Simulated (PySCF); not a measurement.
## Electronic structure of C$_{7}$H$_{12}$FNSi in real space

Input

```
{"job": {"kind": "nmr", "xc": "PBE0", "basis": "pcSseg-1"}, "charge": 0, "multiplicity": 1}
C      2.867949    -0.470808    -0.201457
C      1.668584     0.407825    -0.538139
C      0.395891    -0.106177     0.114934
C     -0.200233    -1.405236    -0.451718
C     -1.574422    -0.713705    -0.585301
C     -2.524905    -1.157853     0.389970
N     -3.269216    -1.516123     1.182358
C     -0.907984     0.645803    -0.248158
Si    -1.705982     1.748156     1.075279
F     -0.838641     3.110234     1.060032
H      2.692172    -1.494769    -0.523748
H      3.762657    -0.102711    -0.697349
H      3.046203    -0.476092     0.871360
H      1.533815     0.440375    -1.622629
H      1.851812     1.428483    -0.194132
H      0.547161    -0.171856     1.195120
H     -0.178206    -2.270167     0.209192
H      0.217807    -1.682886    -1.417949
H     -2.037289    -0.774437    -1.573925
H     -0.763624     1.217399    -1.169071
H     -3.054342     2.147715     0.708609
H     -1.539616     1.216219     2.415872
```

Run with:

```sh
OMP_NUM_THREADS=1 python probes_run.py task.json out
```

Geometry: GFN2-xTB.

All numbers below come from PBE0/pcSseg-1, SCF density, gas phase, non-relativistic (PySCF 2.14.0).

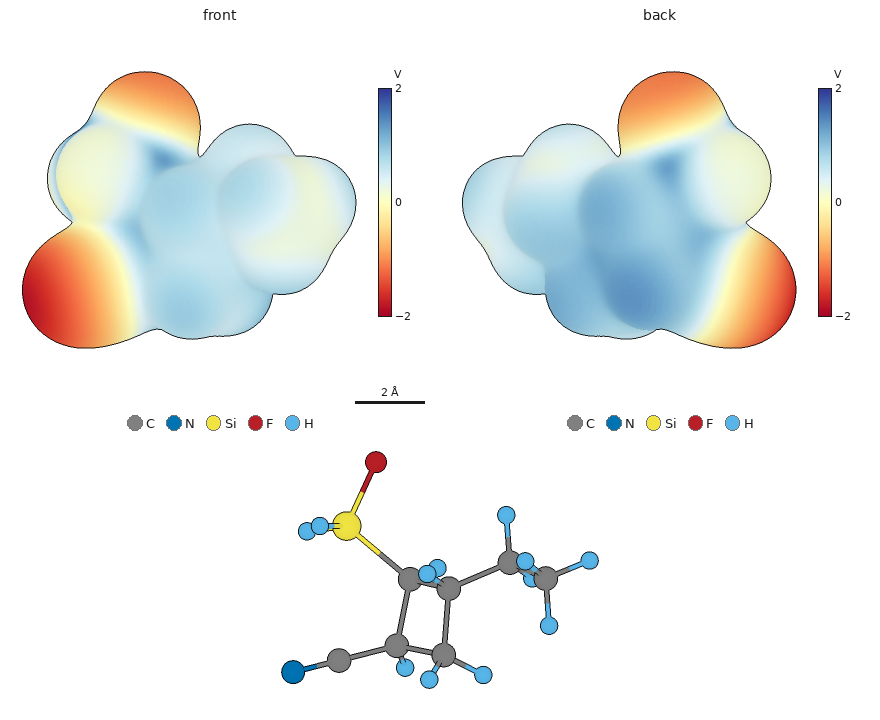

Figure 1. The molecular electrostatic potential painted on the density surface at 0.002 e/bohr³, seen from the front and from behind; the colour scale runs from red (negative) to blue (positive). The bare structure is drawn below in the same view.

Question: Which sites attract a positive test charge, and which a negative one?

Answer: A positive charge is drawn to the negative regions and a negative charge to the positive ones. The most negative region (about −1.8 V) lies over N7, the most positive (about +1.4 V) over Si9 and H19. N7 is a likely acceptor of a hydrogen bond.

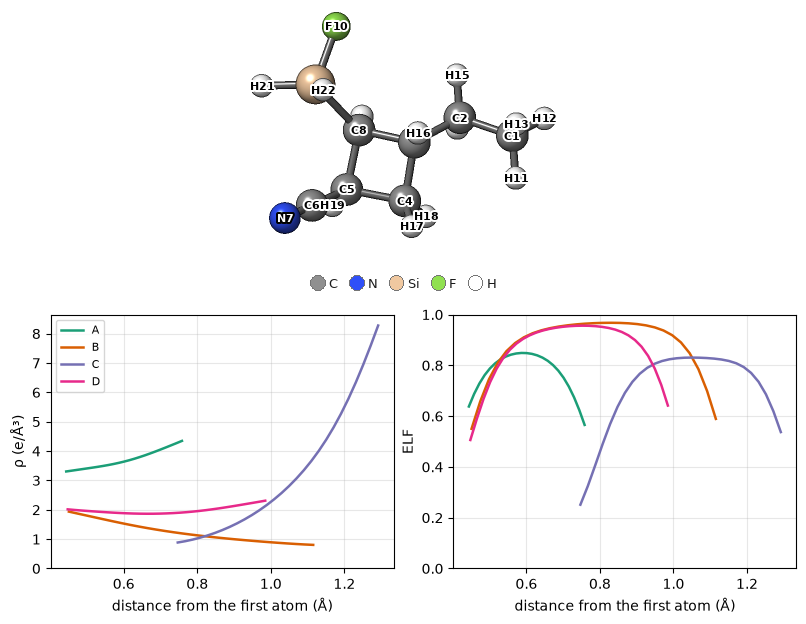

Figure 2. Total electron density and ELF along straight lines between neighbouring atoms. The curves leave out the atomic cores. The structure is drawn too.

Question: Which curve belongs to which contact (C–C, C–N, C–Si and Si–F)? The first atom named is at distance zero.

Answer: Curve A: C–N (1.14 Å): the density is about 3.6 e/Å³ at the midpoint; the ELF peaks at about 0.85 between the atoms (a short, multiple covalent bond). Curve B: C–Si (1.90 Å): ρ is about 0.94 e/Å³ halfway; the ELF peaks at about 0.95 between the atoms, as expected for a covalent bond. Curve C: Si–F (1.61 Å): ρ is about 1 e/Å³ halfway; the ELF peaks at about 0.85 in the valence shell of F, 0.6 Å from its nucleus, and is about 0.50 at the midpoint. Curve D: C–C (1.43 Å): ρ at the midpoint is about 1.9 e/Å³; the ELF peaks at about 0.95 between the atoms; a covalent bond.

Timing: the PBE0/pcSseg-1 NMR shielding run behind this (22 atoms in its input) took 56 s of wall time on one thread of Arm Neoverse V2, with a peak memory of 1.1 GiB. The host was shared with other jobs, which can slow a run.
